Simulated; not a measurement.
# NaCNSe: zone-centre modes as displacements

NaCNSe, trigonal, space group R3m (No. 160). The arrows show how the atoms move in one of the vibrations at the zone centre; half a period later all arrows turn round. Modes computed with PBEsol by linear response, at the computed lattice constants.

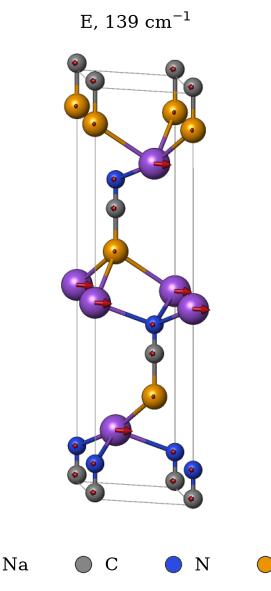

The E mode at 139 cm⁻¹ is twofold, so the motion can also point elsewhere; in it Na has 81 % of the kinetic energy. It absorbs infrared light. For polar vibrations these are the transverse frequencies; the longitudinal partner, which the crystal's own electric field lifts, lies higher.

Away from the zone centre this structure has imaginary frequencies with PBEsol, so it isn't stable at this level.

The structure was drawn up for calculations; no measured crystal of this kind stands behind it.

Cost of the run (DFPT phonons and Raman tensors, PBEsol, NaCSeN, 4 atoms, k-mesh 6×6×6, cutoff 420 eV): 1.8 min of wall time on 4 threads of Intel Xeon 6975P-C (Granite Rapids), shared host.
